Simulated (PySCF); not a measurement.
# C6H7F: a tour of settings

Aim: see how C6H7F (`FC1=CCC=CC1`) answers to the choice of functional, basis, grid and SCF options.

Computed with PySCF 2.14.0, with density-fitted response routines of our own, on a single molecule, in the gas phase or a continuum. Atoms count from 0, in the outputs and in this text.

## 1. Starting geometry

14 atoms, charge 0, multiplicity 1; geometry from: GFN2-xTB.

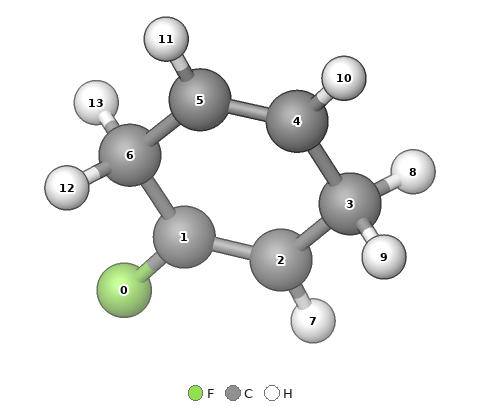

As it starts; fluorine green, carbon grey, hydrogen white, atoms numbered.

## 2. Shielding tensors: CAM-B3LYP/pcSseg-1

Job settings and geometry (Å):

```
{"job": {"kind": "nmr", "xc": "CAM-B3LYP", "basis": "pcSseg-1", "pop": false, "grid": 4}, "charge": 0, "multiplicity": 1}
F     -1.422762     2.304226     0.228968
C     -0.675685     1.174541     0.111318
C      0.635825     1.258841    -0.001625
C      1.499819     0.045821    -0.135833
C      0.711297    -1.226153    -0.121571
C     -0.603535    -1.283346    -0.005610
C     -1.482598    -0.079206     0.129396
H      1.123639     2.221961    -0.000231
H      2.236137     0.029361     0.676856
H      2.075618     0.108970    -1.067276
H      1.291723    -2.133627    -0.214524
H     -1.115941    -2.235297    -0.002449
H     -2.219016    -0.054210    -0.683197
H     -2.055198    -0.132356     1.063611
```

With the program's defaults for keys left out, this is: GIAO CAM-B3LYP/pcSseg-1 NMR shielding, non-relativistic, gas phase.

Run with:

```bash
$ OMP_NUM_THREADS=1 python probes_run.py task.json out
```

The driver reads the jobs from task.json and runs them one after another.

What it wrote:

```text
coarse grid: 11944 points
cycle   1  E = -332.3517227264  dE =  1.268e+00  |g| = 5.169e-01  |ddm| = 3.500e+00
cycle   2  E = -332.3519407887  dE = -2.181e-04  |g| = 5.830e-01  |ddm| = 7.681e-01
cycle   3  E = -332.4048299245  dE = -5.289e-02  |g| = 5.624e-02  |ddm| = 3.820e-01
cycle   4  E = -332.4053694063  dE = -5.395e-04  |g| = 2.718e-02  |ddm| = 6.234e-02
cycle   5  E = -332.4055449755  dE = -1.756e-04  |g| = 5.221e-03  |ddm| = 2.814e-02
cycle   6  E = -332.4055505838  dE = -5.608e-06  |g| = 2.245e-03  |ddm| = 5.520e-03
final grid: 310440 points
cycle   7  E = -332.4693308414  dE = -2.945e-05  |g| = 5.316e-03  |ddm| = 1.854e-02
cycle   8  E = -332.4693285136  dE =  2.328e-06  |g| = 6.590e-03  |ddm| = 8.565e-03
cycle   9  E = -332.4693365068  dE = -7.993e-06  |g| = 4.313e-04  |ddm| = 4.484e-03
cycle  10  E = -332.4693365376  dE = -3.080e-08  |g| = 1.677e-04  |ddm| = 4.293e-04
cycle  11  E = -332.4693365435  dE = -5.949e-09  |g| = 2.475e-05  |ddm| = 1.575e-04
cycle  12  E = -332.4693365436  dE = -1.185e-10  |g| = 1.295e-05  |ddm| = 2.768e-05
converged SCF energy = -332.4693365436

GIAO shielding tensors (ppm)
atom      isotropic    diamagn.    paramagn.     s11        s22        s33       span
  0 F      284.506     476.974    -192.469    195.983    311.353    346.181    150.198
  1 C       13.282     252.532    -239.250    -90.857     64.686     66.018    156.875
  2 C       76.167     257.540    -181.373    -23.212     96.144    155.568    178.779
  3 C      154.823     247.607     -92.783    139.420    159.232    165.818     26.398
  4 C       50.457     254.607    -204.150    -68.651     57.446    162.577    231.227
  5 C       52.700     255.430    -202.730    -63.859     66.977    154.980    218.839
  6 C      154.542     248.974     -94.432    141.284    156.643    165.699     24.414
  7 H       26.329      30.258      -3.928     23.738     26.182     29.067      5.330
  8 H       28.827      29.037      -0.210     24.760     27.035     34.686      9.926
  9 H       28.822      29.027      -0.204     24.754     27.023     34.689      9.935
 10 H       25.894      30.571      -4.677     23.968     25.778     27.935      3.967
 11 H       25.943      30.531      -4.588     23.756     25.959     28.114      4.358
 12 H       28.851      28.588       0.263     25.166     27.288     34.100      8.934
 13 H       28.844      28.598       0.246     25.164     27.268     34.098      8.934
```

Wall time 35 s (1 thread of Arm Neoverse V1, shared host); peak memory 0.77 GiB.

Shifts follow as δ = σ(reference) − σ, with reference shieldings (ppm) from runs at the same level and on the same kind of geometry: 1H TMS 31.78, 13C TMS 185.1, 19F CFCl3 183.2. The references are single molecules in the gas phase, so shifts against H2O, NH3, PH3, H3PO4 or CFCl3 are not on the usual liquid scales and can be off by tens of ppm. Atoms listed in one row are averaged.

| atoms | environment | σ (ppm) | δ (ppm) |
| --- | --- | --- | --- |
| C1 | fully substituted alkene carbon bonded to F | 13.3 | 171.8 |
| C4 | alkene CH | 50.5 | 134.6 |
| C5 | alkene CH | 52.7 | 132.4 |
| C2 | alkene CH | 76.2 | 108.9 |
| C6 | allylic sp3 CH2 | 154.5 | 30.6 |
| C3 | allylic sp3 CH2 | 154.8 | 30.3 |
| H10 | hydrogen on an alkene CH | 25.89 | 5.88 |
| H11 | hydrogen on an alkene CH | 25.94 | 5.84 |
| H7 | hydrogen on an alkene CH | 26.33 | 5.45 |
| H8, H9 | hydrogen on an allylic sp3 CH2 | 28.82 | 2.95 |
| H12, H13 | hydrogen on an allylic sp3 CH2 | 28.85 | 2.93 |
| F0 | vinylic fluorine | 284.5 | -101.3 |

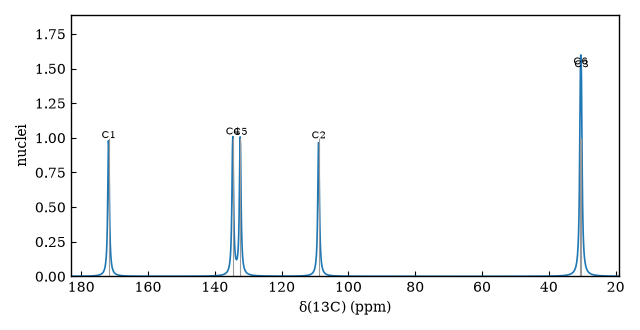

13C lines at the computed shifts, without couplings. Lines are broadened to a width of 0.57 ppm (Lorentzian).

Ring of atoms C1, C2, C3, C4, C5, C6: NICS(0) 0.0, NICS(1) -1.3, NICS(1)zz 1.7 ppm (means of both faces). The ring holds saturated atoms, so no π current runs round it: these values come from its σ bonds, any local π bonds and neighbouring rings, and say nothing of aromaticity.

## 3. NMR shieldings: PBE0/6-31++G**

Settings changed since step 2:

```diff
@@ -1,2 +1,2 @@
-{"job": {"kind": "nmr", "xc": "CAM-B3LYP", "basis": "pcSseg-1", "pop": false, "grid": 4}, "charge": 0, "multiplicity": 1}
+{"job": {"kind": "nmr", "xc": "PBE0", "basis": "6-31++G**", "pop": false, "scf": {"conv": 1e-08}, "grid": 1}, "charge": 0, "multiplicity": 1}
 F     -1.422762     2.304226     0.228968
```

Level: GIAO PBE0/6-31++G** NMR shielding, non-relativistic, gas phase.

What it wrote:

```text
final grid: 53688 points
cycle   1  E = -332.2491696919  dE =  1.068e+00  |g| = 4.802e-01  |ddm| = 4.841e+00
cycle   2  E = -332.2265182995  dE =  2.265e-02  |g| = 6.022e-01  |ddm| = 2.328e+00
cycle   3  E = -332.2999734027  dE = -7.346e-02  |g| = 8.113e-02  |ddm| = 1.532e+00
cycle   4  E = -332.3013158487  dE = -1.342e-03  |g| = 3.890e-02  |ddm| = 3.620e-01
cycle   5  E = -332.3016982766  dE = -3.824e-04  |g| = 9.513e-03  |ddm| = 1.333e-01
cycle   6  E = -332.3017154972  dE = -1.722e-05  |g| = 4.078e-03  |ddm| = 2.762e-02
cycle   7  E = -332.3017194803  dE = -3.983e-06  |g| = 3.378e-04  |ddm| = 1.709e-02
cycle   8  E = -332.3017195046  dE = -2.432e-08  |g| = 1.182e-04  |ddm| = 1.036e-03
cycle   9  E = -332.3017195081  dE = -3.505e-09  |g| = 4.449e-05  |ddm| = 4.087e-04
converged SCF energy = -332.3017195081

GIAO shielding tensors (ppm)
atom      isotropic    diamagn.    paramagn.     s11        s22        s33       span
  0 F      295.340     479.636    -184.297    211.141    323.506    351.373    140.232
  1 C       41.339     240.551    -199.212    -44.149     84.019     84.146    128.295
  2 C       99.159     270.980    -171.822     15.666    112.018    169.792    154.125
  3 C      167.412     244.197     -76.785    153.640    169.278    179.318     25.678
  4 C       76.284     256.611    -180.327    -24.292     77.896    175.247    199.540
  5 C       77.584     257.434    -179.850    -20.435     86.260    166.927    187.362
  6 C      167.431     253.119     -85.688    155.363    168.109    178.821     23.457
  7 H       26.363      30.131      -3.768     24.135     26.235     28.719      4.584
  8 H       28.751      29.789      -1.038     24.656     27.071     34.526      9.870
  9 H       28.746      29.807      -1.061     24.650     27.061     34.528      9.878
 10 H       25.826      28.241      -2.415     24.012     25.648     27.818      3.806
 11 H       25.796      27.879      -2.083     23.606     25.791     27.991      4.386
 12 H       28.761      30.315      -1.555     25.122     27.207     33.953      8.832
 13 H       28.752      30.348      -1.596     25.118     27.189     33.949      8.831
```

Run time: 12 s. Hardware: 1 thread of Arm Neoverse V1, shared host; peak memory 0.77 GiB.

In short: δ C1 157.1, C4 122.2, C5 120.9, C2 99.3, H11 6.06, H10 6.03 ppm.

## 4. Indirect couplings: wB97X-D/6-311+G(2d,p)

Settings changed since step 3:

```diff
@@ -1,2 +1,2 @@
-{"job": {"kind": "nmr", "xc": "PBE0", "basis": "6-31++G**", "pop": false, "scf": {"conv": 1e-08}, "grid": 1}, "charge": 0, "multiplicity": 1}
+{"job": {"kind": "j", "xc": "wB97X-D", "basis": "6-311+G(2d,p)"}, "charge": 0, "multiplicity": 1}
 F     -1.422762     2.304226     0.228968
```

Level: wB97X-D/6-311+G(2d,p) indirect spin-spin coupling, non-relativistic, gas phase.

What it wrote:

```text
coarse grid: 11944 points
cycle   1  E = -332.5930976495  dE =  1.340e+00  |g| = 5.160e-01  |ddm| = 5.772e+00
cycle   2  E = -332.6015421656  dE = -8.445e-03  |g| = 5.493e-01  |ddm| = 3.620e+00
cycle   3  E = -332.6461192457  dE = -4.458e-02  |g| = 5.456e-02  |ddm| = 1.738e+00
cycle   4  E = -332.6466441393  dE = -5.249e-04  |g| = 2.544e-02  |ddm| = 1.285e-01
cycle   5  E = -332.6467955027  dE = -1.514e-04  |g| = 6.406e-03  |ddm| = 4.352e-02
cycle   6  E = -332.6468047009  dE = -9.198e-06  |g| = 2.013e-03  |ddm| = 1.579e-02
final grid: 116456 points
cycle   7  E = -332.6469445249  dE = -2.049e-04  |g| = 6.725e-03  |ddm| = 7.176e-01
cycle   8  E = -332.6469442851  dE =  2.398e-07  |g| = 7.332e-03  |ddm| = 8.706e-02
cycle   9  E = -332.6469530803  dE = -8.795e-06  |g| = 5.868e-04  |ddm| = 1.638e-02
cycle  10  E = -332.6469531628  dE = -8.249e-08  |g| = 2.672e-04  |ddm| = 9.722e-03
cycle  11  E = -332.6469531782  dE = -1.540e-08  |g| = 4.838e-05  |ddm| = 1.065e-03
cycle  12  E = -332.6469531792  dE = -1.008e-09  |g| = 2.904e-05  |ddm| = 3.333e-04
cycle  13  E = -332.6469531795  dE = -2.308e-10  |g| = 4.971e-06  |ddm| = 9.076e-05
converged SCF energy = -332.6469531795

Indirect spin-spin couplings (Hz)
  i      j    bonds     total        FC       PSO       DSO        SD
  0 F    1 C    1   -279.369  -281.382    -2.970     0.925     4.057
  0 F    2 C    2     12.740    23.149   -19.076    -0.179     8.845
  0 F    3 C    3      4.632     5.784    -1.689    -0.317     0.855
  0 F    4 C    4     -2.486    -2.348    -0.154    -0.288     0.305
  0 F    5 C    3      9.383     8.515     0.670    -0.293     0.491
  0 F    6 C    2     21.706    25.699    -4.575    -0.041     0.622
  0 F    7 H    3     13.716    18.176    -3.408    -0.101    -0.951
  0 F    8 H    4      3.496     3.720     0.939    -1.186     0.024
  0 F    9 H    4      3.466     3.688     0.938    -1.184     0.024
  0 F   10 H    5      2.828     3.675     0.625    -1.379    -0.092
  0 F   11 H    4      6.220     6.389     1.008    -1.337     0.160
  0 F   12 H    3     -0.250    -0.478     0.699    -0.150    -0.320
  0 F   13 H    3     -0.343    -0.583     0.714    -0.154    -0.320
  1 C    2 C    1     89.367    97.607    -8.536     0.296         -
  1 C    3 C    2      2.469     2.574    -0.128     0.023         -
  1 C    4 C    3      7.422     7.474    -0.098     0.046         -
  1 C    5 C    2     -0.244    -0.224    -0.087     0.066         -
  1 C    6 C    1     45.420    46.667    -1.556     0.308         -
  1 C    7 H    2     -6.689    -5.081    -1.353    -0.255         -
  1 C    8 H    3      4.752     4.837     0.170    -0.255         -
  1 C    9 H    3      4.697     4.782     0.167    -0.253         -
  1 C   10 H    4     -0.978    -0.881     0.237    -0.335         -
  1 C   11 H    3      8.686     8.751     0.283    -0.348         -
  1 C   12 H    2     -9.244    -9.184    -0.155     0.095         -
  1 C   13 H    2     -9.281    -9.221    -0.157     0.097         -
  2 C    3 C    1     36.309    36.960    -0.895     0.245         -
  2 C    4 C    2     -2.404    -2.394    -0.038     0.028         -
  2 C    5 C    3      3.721     3.808    -0.097     0.011         -
  2 C    6 C    2      4.576     4.811    -0.218    -0.017         -
  2 C    7 H    1    135.088   133.690     0.390     1.009         -
  2 C    8 H    2     -6.388    -6.357     0.008    -0.039         -
  2 C    9 H    2     -6.536    -6.505     0.008    -0.038         -
  2 C   10 H    3      6.431     6.564     0.286    -0.420         -
  2 C   11 H    4     -0.752    -0.614     0.267    -0.406         -
  2 C   12 H    3      2.650     2.697     0.307    -0.354         -
  2 C   13 H    3      2.653     2.699     0.305    -0.351         -
  3 C    4 C    1     34.892    35.790    -1.130     0.231         -
  3 C    5 C    2     -0.153     0.212    -0.344    -0.021         -
  3 C    6 C    3      3.683     3.796    -0.111    -0.001         -
  3 C    7 H    2      1.498     1.613     0.096    -0.211         -
  3 C    8 H    1    109.729   107.871     0.949     0.909         -
  3 C    9 H    1    109.879   108.020     0.949     0.909         -
  3 C   10 H    2      3.564     3.746     0.027    -0.210         -
  3 C   11 H    3      7.797     7.968     0.301    -0.471         -
  3 C   12 H    4     -2.312    -2.234     0.197    -0.275         -
  3 C   13 H    4     -2.335    -2.257     0.195    -0.273         -
  4 C    5 C    1     72.723    81.791    -9.273     0.206         -
  4 C    6 C    2     -1.160    -0.807    -0.337    -0.016         -
  4 C    7 H    3      5.873     6.009     0.291    -0.427         -
  4 C    8 H    2     -6.312    -6.251     0.012    -0.073         -
  4 C    9 H    2     -6.310    -6.250     0.013    -0.073         -
  4 C   10 H    1    133.110   132.008     0.215     0.888         -
  4 C   11 H    2     -0.006     1.667    -1.240    -0.433         -
  4 C   12 H    3      3.989     4.116     0.220    -0.346         -
  4 C   13 H    3      3.979     4.105     0.218    -0.344         -
  5 C    6 C    1     34.553    35.318    -1.006     0.242         -
  5 C    8 H    3      4.297     4.428     0.226    -0.356         -
  5 C    9 H    3      4.297     4.428     0.224    -0.355         -
  5 C   10 H    2      0.921     2.592    -1.243    -0.428         -
  5 C   11 H    1    135.589   134.447     0.250     0.892         -
  5 C   12 H    2     -6.349    -6.310     0.020    -0.059         -
  5 C   13 H    2     -6.491    -6.453     0.020    -0.057         -
  6 C    7 H    3      3.243     3.405     0.319    -0.481         -
  6 C    8 H    4     -2.610    -2.534     0.194    -0.271         -
  6 C    9 H    4     -2.622    -2.545     0.194    -0.270         -
  6 C   10 H    3      7.244     7.419     0.283    -0.459         -
  6 C   11 H    2      3.342     3.497     0.027    -0.181         -
  6 C   12 H    1    110.922   109.063     0.868     0.991         -
  6 C   13 H    1    111.021   109.158     0.871     0.992         -
  7 H    8 H    3      3.656     3.711     0.428    -0.483         -
  7 H    9 H    3      3.658     3.714     0.433    -0.489         -
  7 H   10 H    4      0.448     0.693     1.525    -1.769         -
  7 H   12 H    4     -2.037    -1.778     1.483    -1.743         -
  7 H   13 H    4     -2.064    -1.805     1.477    -1.736         -
  8 H    9 H    2    -20.410   -20.307     1.900    -2.003         -
  8 H   10 H    3      3.443     3.500     0.445    -0.502         -
  8 H   11 H    4     -2.681    -2.429     1.392    -1.643         -
  8 H   12 H    5      8.153     8.394     1.425    -1.665         -
  8 H   13 H    5      8.770     8.923     0.813    -0.966         -
  9 H   10 H    3      3.414     3.472     0.449    -0.507         -
  9 H   11 H    4     -2.698    -2.447     1.391    -1.642         -
  9 H   12 H    5      8.752     8.905     0.816    -0.969         -
  9 H   13 H    5      8.288     8.528     1.425    -1.665         -
 10 H   11 H    3      9.035     9.374     0.130    -0.469         -
 10 H   12 H    4     -2.778    -2.531     1.372    -1.619         -
 10 H   13 H    4     -2.813    -2.566     1.369    -1.616         -
 11 H   12 H    3      3.571     3.623     0.411    -0.463         -
 11 H   13 H    3      3.569     3.622     0.415    -0.468         -
 12 H   13 H    2    -19.999   -19.942     1.736    -1.794         -
```

It took 1.7 min on 1 thread of Arm Neoverse V1, shared host; peak memory 0.99 GiB.

The basis is not made for couplings: without tight functions at the nuclei these values are rough.

Beyond four bonds or across contacts, the largest of 1 Hz or more: H8–H13 8.8 Hz, H9–H12 8.8 Hz, H9–H13 8.3 Hz, H8–H12 8.2 Hz.

Couplings of 1 Hz or more over one to four bonds, nine at most for each number, with means over like pairs (isotopes 13C, 19F, 1H):

| pair | bonds | J (Hz) | Fermi contact (Hz) | dihedral (°) |
| --- | --- | --- | --- | --- |
| F0–C1 | 1 | -279.4 | -281.4 | – |
| C5–H11 | 1 | 135.6 | 134.4 | – |
| C2–H7 | 1 | 135.1 | 133.7 | – |
| C4–H10 | 1 | 133.1 | 132.0 | – |
| C6–H12 | 1 | 111.0 | 109.1 | – |
| C3–H8 | 1 | 109.8 | 107.9 | – |
| C1–C2 | 1 | 89.4 | 97.6 | – |
| C4–C5 | 1 | 72.7 | 81.8 | – |
| C1–C6 | 1 | 45.4 | 46.7 | – |
| F0–C6 | 2 | 21.7 | 25.7 | – |
| H8–H9 | 2 | -20.4 | -20.3 | – |
| H12–H13 | 2 | -20.0 | -19.9 | – |
| F0–C2 | 2 | 12.7 | 23.1 | – |
| C1–H12 | 2 | -9.3 | -9.2 | – |
| C1–H7 | 2 | -6.7 | -5.1 | – |
| C2–H8 | 2 | -6.5 | -6.4 | – |
| C5–H12 | 2 | -6.4 | -6.4 | – |
| C4–H8 | 2 | -6.3 | -6.3 | – |
| F0–H7 | 3 | 13.7 | 18.2 | 0 |
| F0–C5 | 3 | 9.4 | 8.5 | 180 |
| H10–H11 | 3 | 9.0 | 9.4 | 0 |
| C1–H11 | 3 | 8.7 | 8.8 | -180 |
| C3–H11 | 3 | 7.8 | 8.0 | 180 |
| C1–C4 | 3 | 7.4 | 7.5 | – |
| C6–H10 | 3 | 7.2 | 7.4 | 180 |
| C2–H10 | 3 | 6.4 | 6.6 | -180 |
| C4–H7 | 3 | 5.9 | 6.0 | 180 |
| F0–H11 | 4 | 6.2 | 6.4 | – |
| F0–H8 | 4 | 3.5 | 3.7 | – |
| H10–H12 | 4 | -2.8 | -2.5 | – |
| H8–H11 | 4 | -2.7 | -2.4 | – |
| C6–H8 | 4 | -2.6 | -2.5 | – |
| F0–C4 | 4 | -2.5 | -2.3 | – |
| C3–H12 | 4 | -2.3 | -2.2 | – |
| H7–H12 | 4 | -2.1 | -1.8 | – |

The spin-dipole term was solved for some atoms only; pairs without it lack that part.

Joined with the shifts from before (CAM-B3LYP/pcSseg-1, unscaled), the couplings predict the line list below for 600 MHz.

1H NMR δ 5.88 (m, 1H), 5.84 (m, 1H), 5.45 (m, 1H), 2.95 (m, 2H), 2.93 (m, 2H).

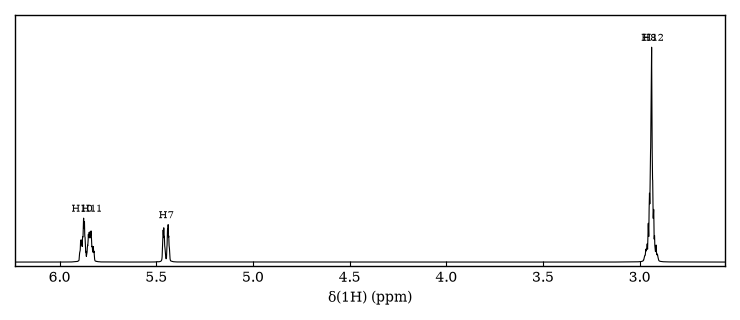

Simulated proton spectrum at 600 MHz, by exact diagonalisation of each spin system; lines 1.2 Hz wide, exchangeable protons uncoupled.

(Continued in part 2 of 2.)
